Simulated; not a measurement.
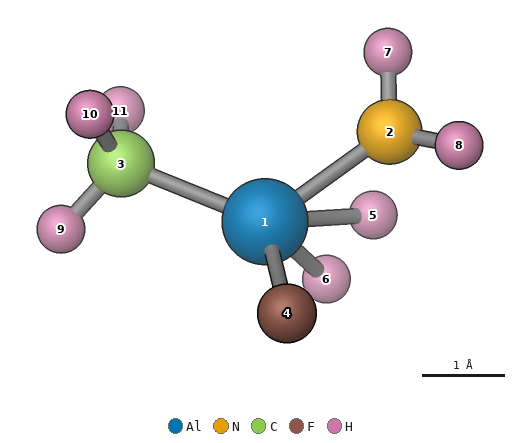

Figure 1. The structure as given in the input (ball-and-stick view, seen at a tilt; atoms are numbered from 1 in the order of the input). Sticks mark near contacts.

# Molecular dynamics, with input and output: CH7AlFN (part 1 of 3)

The run: molecular dynamics of CH7AlFN. Method and program: RKS r2SCAN/def2-SVP.

It belongs to a series of runs on one base structure; here: dynamics from the highest image of the converged band. Figures and captions count atoms from 1; the log counts them from 0 in places.

**Input**
```yaml
crystal:
  periodic: [false, false, false]
  atoms:
    - { symbol: Al, position_ang: [-0.398393, 0.324024, 0.344036] }
    - { symbol: "N", position_ang: [1.397358, 0.112634, 0.912036] }
    - { symbol: C, position_ang: [-0.863878, -0.033224, -1.503688] }
    - { symbol: F, position_ang: [-1.167651, 1.503438, 1.253771] }
    - { symbol: H, position_ang: [0.480873, -0.896099, 1.332583] }
    - { symbol: H, position_ang: [-0.483847, -1.193725, 1.331827] }
    - { symbol: H, position_ang: [2.174053, -0.15691, 0.309426] }
    - { symbol: H, position_ang: [1.756486, 0.643609, 1.705631] }
    - { symbol: H, position_ang: [-1.942971, -0.228278, -1.622267] }
    - { symbol: H, position_ang: [-0.62342, 0.830438, -2.148251] }
    - { symbol: H, position_ang: [-0.328608, -0.905806, -1.915206] }
basis:
  gaussian: { orbitals: def2-SVP }
hamiltonian:
  xc: r2scan
md:
  timestep: 0.5
  n_steps: 200
  ensemble: nve
  temperature: 100.0
  initial_velocities: maxwell_boltzmann
  seed: 6588
```

Hardware: 2 threads of Intel Xeon (Sapphire Rapids), 16 GiB of memory available, shared host.

Launched with:
```bash
dft run input.yaml --threads 2 --pin off --max-ram 3072MiB --backend cpu --events-out ev --progress --plain --runs-dir out
```

**What the program printed**
```
Engine: dft, x86_64-unknown-linux-gnu
Functional definition: r2SCAN
  parameter k0 = 0.174
  parameter k1 = 0.065
  parameter a1 = 4.9479
  exchange = r2scan_x(k0 = k0, k1 = k1, a1 = a1)
  correlation = r2scan_c
1077 factors; their error is unknown
mean field evaluation 1: about -11934.5674 eV, gradient 7.8e1 eV
mean field evaluation 2: about -11915.1666 eV, gradient 1.2e2 eV
mean field evaluation 4: about -11947.2781 eV, gradient 7.0e0 eV
mean field evaluation 8: about -11947.4029 eV, gradient 1.5e-1 eV
mean field evaluation 16: about -11947.3512 eV, gradient 5.4e-5 eV
mean field -11947.35120166 eV, -439.0570584555 hartree, gradient 1.1e-5 eV, S^2 0.000000; 0 other end points of the search recorded, 0 dependent functions left out
the calculation of the forces begins
reference -11947.35121357 eV, -439.0570588933 hartree; 21, 21 occupied and 74, 74 virtual orbitals, 1077 factors
md step     0: t =     0.00 fs  T =   100.0 K  F+E_penalty+E_count = -11947.35120166 eV  E_kin = 0.116334 eV  conserved = -11947.23486766 eV  (28 SCF iters)
these checks for a lower state are left out or cut short: starts, cluster_reference, orbital_swaps, neighbouring_geometries, increment
1077 factors; their error is unknown
mean field -11947.34598084 eV, -439.0568665939 hartree, gradient 2.3e-5 eV, S^2 0.000000; 0 other end points of the search recorded, 0 dependent functions left out
the calculation of the forces begins
reference -11947.34599274 eV, -439.0568670313 hartree; 21, 21 occupied and 74, 74 virtual orbitals, 1077 factors
md step     1: t =     0.50 fs  T =    95.6 K  F+E_penalty+E_count = -11947.34598084 eV  E_kin = 0.111175 eV  conserved = -11947.23480608 eV  (30 SCF iters)
[... from here on the SCF iterations and repeated set-up lines of each step are left out, up to the last step ...]
md step     2: t =     1.00 fs  T =    83.5 K  F+E_penalty+E_count = -11947.33166987 eV  E_kin = 0.097130 eV  conserved = -11947.23454011 eV  (30 SCF iters)
md step     3: t =     1.50 fs  T =    67.4 K  F+E_penalty+E_count = -11947.31257794 eV  E_kin = 0.078433 eV  conserved = -11947.23414519 eV  (31 SCF iters)
md step     4: t =     2.00 fs  T =    52.6 K  F+E_penalty+E_count = -11947.29493142 eV  E_kin = 0.061161 eV  conserved = -11947.23377089 eV  (31 SCF iters)
md step     5: t =     2.50 fs  T =    43.8 K  F+E_penalty+E_count = -11947.28455634 eV  E_kin = 0.050978 eV  conserved = -11947.23357878 eV  (31 SCF iters)
md step     6: t =     3.00 fs  T =    43.6 K  F+E_penalty+E_count = -11947.28443252 eV  E_kin = 0.050779 eV  conserved = -11947.23365320 eV  (31 SCF iters)
md step     7: t =     3.50 fs  T =    51.1 K  F+E_penalty+E_count = -11947.29342056 eV  E_kin = 0.059469 eV  conserved = -11947.23395180 eV  (31 SCF iters)
md step     8: t =     4.00 fs  T =    62.4 K  F+E_penalty+E_count = -11947.30689425 eV  E_kin = 0.072562 eV  conserved = -11947.23433235 eV  (31 SCF iters)
md step     9: t =     4.50 fs  T =    72.4 K  F+E_penalty+E_count = -11947.31888659 eV  E_kin = 0.084251 eV  conserved = -11947.23463519 eV  (30 SCF iters)
md step    10: t =     5.00 fs  T =    77.2 K  F+E_penalty+E_count = -11947.32453974 eV  E_kin = 0.089781 eV  conserved = -11947.23475893 eV  (30 SCF iters)
md step    11: t =     5.50 fs  T =    74.8 K  F+E_penalty+E_count = -11947.32171701 eV  E_kin = 0.087030 eV  conserved = -11947.23468742 eV  (30 SCF iters)
md step    12: t =     6.00 fs  T =    66.1 K  F+E_penalty+E_count = -11947.31132809 eV  E_kin = 0.076857 eV  conserved = -11947.23447108 eV  (30 SCF iters)
md step    13: t =     6.50 fs  T =    53.7 K  F+E_penalty+E_count = -11947.29660516 eV  E_kin = 0.062415 eV  conserved = -11947.23419042 eV  (31 SCF iters)
md step    14: t =     7.00 fs  T =    41.2 K  F+E_penalty+E_count = -11947.28186881 eV  E_kin = 0.047944 eV  conserved = -11947.23392472 eV  (30 SCF iters)
md step    15: t =     7.50 fs  T =    32.3 K  F+E_penalty+E_count = -11947.27127125 eV  E_kin = 0.037536 eV  conserved = -11947.23373493 eV  (31 SCF iters)
md step    16: t =     8.00 fs  T =    29.4 K  F+E_penalty+E_count = -11947.26780469 eV  E_kin = 0.034147 eV  conserved = -11947.23365796 eV  (31 SCF iters)
md step    17: t =     8.50 fs  T =    33.5 K  F+E_penalty+E_count = -11947.27268775 eV  E_kin = 0.038981 eV  conserved = -11947.23370688 eV  (31 SCF iters)
md step    18: t =     9.00 fs  T =    44.1 K  F+E_penalty+E_count = -11947.28514416 eV  E_kin = 0.051272 eV  conserved = -11947.23387205 eV  (29 SCF iters)
md step    19: t =     9.50 fs  T =    58.8 K  F+E_penalty+E_count = -11947.30256285 eV  E_kin = 0.068442 eV  conserved = -11947.23412122 eV  (30 SCF iters)
md step    20: t =    10.00 fs  T =    74.5 K  F+E_penalty+E_count = -11947.32103477 eV  E_kin = 0.086636 eV  conserved = -11947.23439919 eV  (30 SCF iters)
md step    21: t =    10.50 fs  T =    87.4 K  F+E_penalty+E_count = -11947.33625645 eV  E_kin = 0.101625 eV  conserved = -11947.23463118 eV  (30 SCF iters)
md step    22: t =    11.00 fs  T =    94.5 K  F+E_penalty+E_count = -11947.34472510 eV  E_kin = 0.109989 eV  conserved = -11947.23473573 eV  (30 SCF iters)
md step    23: t =    11.50 fs  T =    94.9 K  F+E_penalty+E_count = -11947.34500191 eV  E_kin = 0.110351 eV  conserved = -11947.23465119 eV  (31 SCF iters)
md step    24: t =    12.00 fs  T =    89.6 K  F+E_penalty+E_count = -11947.33862202 eV  E_kin = 0.104250 eV  conserved = -11947.23437171 eV  (30 SCF iters)
md step    25: t =    12.50 fs  T =    82.6 K  F+E_penalty+E_count = -11947.33011432 eV  E_kin = 0.096141 eV  conserved = -11947.23397302 eV  (31 SCF iters)
md step    26: t =    13.00 fs  T =    79.2 K  F+E_penalty+E_count = -11947.32577781 eV  E_kin = 0.092178 eV  conserved = -11947.23360021 eV  (30 SCF iters)
md step    27: t =    13.50 fs  T =    84.3 K  F+E_penalty+E_count = -11947.33144476 eV  E_kin = 0.098039 eV  conserved = -11947.23340545 eV  (31 SCF iters)
md step    28: t =    14.00 fs  T =   100.3 K  F+E_penalty+E_count = -11947.35017990 eV  E_kin = 0.116713 eV  conserved = -11947.23346652 eV  (31 SCF iters)
md step    29: t =    14.50 fs  T =   126.7 K  F+E_penalty+E_count = -11947.38111705 eV  E_kin = 0.147372 eV  conserved = -11947.23374500 eV  (31 SCF iters)
md step    30: t =    15.00 fs  T =   159.8 K  F+E_penalty+E_count = -11947.42004505 eV  E_kin = 0.185927 eV  conserved = -11947.23411798 eV  (31 SCF iters)
md step    31: t =    15.50 fs  T =   195.0 K  F+E_penalty+E_count = -11947.46128540 eV  E_kin = 0.226828 eV  conserved = -11947.23445743 eV  (30 SCF iters)
md step    32: t =    16.00 fs  T =   227.8 K  F+E_penalty+E_count = -11947.49969932 eV  E_kin = 0.265002 eV  conserved = -11947.23469714 eV  (31 SCF iters)
md step    33: t =    16.50 fs  T =   255.3 K  F+E_penalty+E_count = -11947.53181309 eV  E_kin = 0.296963 eV  conserved = -11947.23484984 eV  (31 SCF iters)
md step    34: t =    17.00 fs  T =   275.8 K  F+E_penalty+E_count = -11947.55578551 eV  E_kin = 0.320816 eV  conserved = -11947.23496963 eV  (31 SCF iters)
md step    35: t =    17.50 fs  T =   288.5 K  F+E_penalty+E_count = -11947.57073640 eV  E_kin = 0.335653 eV  conserved = -11947.23508318 eV  (30 SCF iters)
md step    36: t =    18.00 fs  T =   293.4 K  F+E_penalty+E_count = -11947.57642277 eV  E_kin = 0.341300 eV  conserved = -11947.23512266 eV  (31 SCF iters)
md step    37: t =    18.50 fs  T =   291.6 K  F+E_penalty+E_count = -11947.57419786 eV  E_kin = 0.339281 eV  conserved = -11947.23491702 eV  (28 SCF iters)
md step    38: t =    19.00 fs  T =   287.9 K  F+E_penalty+E_count = -11947.56924985 eV  E_kin = 0.334927 eV  conserved = -11947.23432265 eV  (30 SCF iters)
md step    39: t =    19.50 fs  T =   291.1 K  F+E_penalty+E_count = -11947.57213554 eV  E_kin = 0.338653 eV  conserved = -11947.23348300 eV  (31 SCF iters)
md step    40: t =    20.00 fs  T =   312.1 K  F+E_penalty+E_count = -11947.59608138 eV  E_kin = 0.363133 eV  conserved = -11947.23294828 eV  (30 SCF iters)
md step    41: t =    20.50 fs  T =   357.2 K  F+E_penalty+E_count = -11947.64885670 eV  E_kin = 0.415553 eV  conserved = -11947.23330360 eV  (29 SCF iters)
md step    42: t =    21.00 fs  T =   421.3 K  F+E_penalty+E_count = -11947.72470438 eV  E_kin = 0.490161 eV  conserved = -11947.23454379 eV  (29 SCF iters)
md step    43: t =    21.50 fs  T =   488.9 K  F+E_penalty+E_count = -11947.80476401 eV  E_kin = 0.568776 eV  conserved = -11947.23598813 eV  (30 SCF iters)
md step    44: t =    22.00 fs  T =   541.7 K  F+E_penalty+E_count = -11947.86701490 eV  E_kin = 0.630143 eV  conserved = -11947.23687221 eV  (30 SCF iters)
md step    45: t =    22.50 fs  T =   568.0 K  F+E_penalty+E_count = -11947.89761008 eV  E_kin = 0.660732 eV  conserved = -11947.23687805 eV  (29 SCF iters)
md step    46: t =    23.00 fs  T =   567.2 K  F+E_penalty+E_count = -11947.89596686 eV  E_kin = 0.659809 eV  conserved = -11947.23615814 eV  (30 SCF iters)
md step    47: t =    23.50 fs  T =   548.2 K  F+E_penalty+E_count = -11947.87283331 eV  E_kin = 0.637748 eV  conserved = -11947.23508570 eV  (30 SCF iters)
md step    48: t =    24.00 fs  T =   524.9 K  F+E_penalty+E_count = -11947.84470052 eV  E_kin = 0.610649 eV  conserved = -11947.23405171 eV  (29 SCF iters)
md step    49: t =    24.50 fs  T =   510.9 K  F+E_penalty+E_count = -11947.82772256 eV  E_kin = 0.594373 eV  conserved = -11947.23334960 eV  (30 SCF iters)
md step    50: t =    25.00 fs  T =   515.7 K  F+E_penalty+E_count = -11947.83303175 eV  E_kin = 0.599906 eV  conserved = -11947.23312532 eV  (30 SCF iters)
md step    51: t =    25.50 fs  T =   542.4 K  F+E_penalty+E_count = -11947.86433890 eV  E_kin = 0.630970 eV  conserved = -11947.23336904 eV  (30 SCF iters)
md step    52: t =    26.00 fs  T =   587.9 K  F+E_penalty+E_count = -11947.91794437 eV  E_kin = 0.683975 eV  conserved = -11947.23396955 eV  (30 SCF iters)
md step    53: t =    26.50 fs  T =   644.4 K  F+E_penalty+E_count = -11947.98439185 eV  E_kin = 0.749601 eV  conserved = -11947.23479096 eV  (30 SCF iters)
md step    54: t =    27.00 fs  T =   700.5 K  F+E_penalty+E_count = -11948.05066956 eV  E_kin = 0.814964 eV  conserved = -11947.23570565 eV  (31 SCF iters)
md step    55: t =    27.50 fs  T =   744.3 K  F+E_penalty+E_count = -11948.10244220 eV  E_kin = 0.865884 eV  conserved = -11947.23655853 eV  (29 SCF iters)
md step    56: t =    28.00 fs  T =   764.8 K  F+E_penalty+E_count = -11948.12681460 eV  E_kin = 0.889739 eV  conserved = -11947.23707568 eV  (28 SCF iters)
md step    57: t =    28.50 fs  T =   756.4 K  F+E_penalty+E_count = -11948.11677477 eV  E_kin = 0.879917 eV  conserved = -11947.23685742 eV  (30 SCF iters)
md step    58: t =    29.00 fs  T =   723.3 K  F+E_penalty+E_count = -11948.07705707 eV  E_kin = 0.841422 eV  conserved = -11947.23563493 eV  (29 SCF iters)
md step    59: t =    29.50 fs  T =   682.2 K  F+E_penalty+E_count = -11948.02738002 eV  E_kin = 0.793607 eV  conserved = -11947.23377287 eV  (28 SCF iters)
md step    60: t =    30.00 fs  T =   656.5 K  F+E_penalty+E_count = -11947.99613151 eV  E_kin = 0.763710 eV  conserved = -11947.23242161 eV  (29 SCF iters)
md step    61: t =    30.50 fs  T =   662.5 K  F+E_penalty+E_count = -11948.00336323 eV  E_kin = 0.770731 eV  conserved = -11947.23263179 eV  (28 SCF iters)
md step    62: t =    31.00 fs  T =   697.7 K  F+E_penalty+E_count = -11948.04592723 eV  E_kin = 0.811713 eV  conserved = -11947.23421450 eV  (29 SCF iters)
md step    63: t =    31.50 fs  T =   742.8 K  F+E_penalty+E_count = -11948.10012370 eV  E_kin = 0.864156 eV  conserved = -11947.23596738 eV  (28 SCF iters)
md step    64: t =    32.00 fs  T =   775.3 K  F+E_penalty+E_count = -11948.13887401 eV  E_kin = 0.901959 eV  conserved = -11947.23691471 eV  (28 SCF iters)
md step    65: t =    32.50 fs  T =   781.9 K  F+E_penalty+E_count = -11948.14651161 eV  E_kin = 0.909614 eV  conserved = -11947.23689725 eV  (29 SCF iters)
md step    66: t =    33.00 fs  T =   761.5 K  F+E_penalty+E_count = -11948.12214040 eV  E_kin = 0.885899 eV  conserved = -11947.23624149 eV  (29 SCF iters)
md step    67: t =    33.50 fs  T =   722.1 K  F+E_penalty+E_count = -11948.07533839 eV  E_kin = 0.840027 eV  conserved = -11947.23531090 eV  (29 SCF iters)
md step    68: t =    34.00 fs  T =   675.9 K  F+E_penalty+E_count = -11948.02060749 eV  E_kin = 0.786252 eV  conserved = -11947.23435510 eV  (29 SCF iters)
md step    69: t =    34.50 fs  T =   635.8 K  F+E_penalty+E_count = -11947.97318413 eV  E_kin = 0.739629 eV  conserved = -11947.23355502 eV  (29 SCF iters)
md step    70: t =    35.00 fs  T =   612.7 K  F+E_penalty+E_count = -11947.94587248 eV  E_kin = 0.712790 eV  conserved = -11947.23308279 eV  (29 SCF iters)
md step    71: t =    35.50 fs  T =   613.0 K  F+E_penalty+E_count = -11947.94617429 eV  E_kin = 0.713084 eV  conserved = -11947.23308991 eV  (30 SCF iters)
md step    72: t =    36.00 fs  T =   636.3 K  F+E_penalty+E_count = -11947.97391572 eV  E_kin = 0.740270 eV  conserved = -11947.23364613 eV  (30 SCF iters)
md step    73: t =    36.50 fs  T =   675.3 K  F+E_penalty+E_count = -11948.02027798 eV  E_kin = 0.785597 eV  conserved = -11947.23468052 eV  (30 SCF iters)
md step    74: t =    37.00 fs  T =   716.2 K  F+E_penalty+E_count = -11948.06910905 eV  E_kin = 0.833160 eV  conserved = -11947.23594945 eV  (29 SCF iters)
md step    75: t =    37.50 fs  T =   742.7 K  F+E_penalty+E_count = -11948.10100238 eV  E_kin = 0.863981 eV  conserved = -11947.23702173 eV  (28 SCF iters)
md step    76: t =    38.00 fs  T =   741.7 K  F+E_penalty+E_count = -11948.10021538 eV  E_kin = 0.862883 eV  conserved = -11947.23733275 eV  (27 SCF iters)
md step    77: t =    38.50 fs  T =   710.7 K  F+E_penalty+E_count = -11948.06321992 eV  E_kin = 0.826759 eV  conserved = -11947.23646062 eV  (29 SCF iters)
md step    78: t =    39.00 fs  T =   661.6 K  F+E_penalty+E_count = -11948.00436421 eV  E_kin = 0.769702 eV  conserved = -11947.23466267 eV  (29 SCF iters)
md step    79: t =    39.50 fs  T =   617.2 K  F+E_penalty+E_count = -11947.95113987 eV  E_kin = 0.718050 eV  conserved = -11947.23308956 eV  (29 SCF iters)
md step    80: t =    40.00 fs  T =   596.7 K  F+E_penalty+E_count = -11947.92702799 eV  E_kin = 0.694107 eV  conserved = -11947.23292064 eV  (29 SCF iters)
md step    81: t =    40.50 fs  T =   602.2 K  F+E_penalty+E_count = -11947.93469017 eV  E_kin = 0.700585 eV  conserved = -11947.23410497 eV  (29 SCF iters)
md step    82: t =    41.00 fs  T =   619.8 K  F+E_penalty+E_count = -11947.95655483 eV  E_kin = 0.721062 eV  conserved = -11947.23549289 eV  (29 SCF iters)
md step    83: t =    41.50 fs  T =   631.8 K  F+E_penalty+E_count = -11947.97108866 eV  E_kin = 0.734950 eV  conserved = -11947.23613849 eV  (29 SCF iters)
md step    84: t =    42.00 fs  T =   628.4 K  F+E_penalty+E_count = -11947.96703551 eV  E_kin = 0.731073 eV  conserved = -11947.23596253 eV  (29 SCF iters)
md step    85: t =    42.50 fs  T =   610.5 K  F+E_penalty+E_count = -11947.94557669 eV  E_kin = 0.710191 eV  conserved = -11947.23538562 eV  (29 SCF iters)
md step    86: t =    43.00 fs  T =   584.4 K  F+E_penalty+E_count = -11947.91468118 eV  E_kin = 0.679885 eV  conserved = -11947.23479646 eV  (29 SCF iters)
md step    87: t =    43.50 fs  T =   557.8 K  F+E_penalty+E_count = -11947.88323936 eV  E_kin = 0.648881 eV  conserved = -11947.23435882 eV  (30 SCF iters)
md step    88: t =    44.00 fs  T =   536.5 K  F+E_penalty+E_count = -11947.85824763 eV  E_kin = 0.624175 eV  conserved = -11947.23407268 eV  (30 SCF iters)
```

Time and hardware: the r2SCAN/def2-SVP dynamics run behind this (11 atoms in its input) needed 5.6 min (wall time) on 2 threads of Intel Xeon Platinum 8488C (Sapphire Rapids). The machine was shared, and the program was a development build.
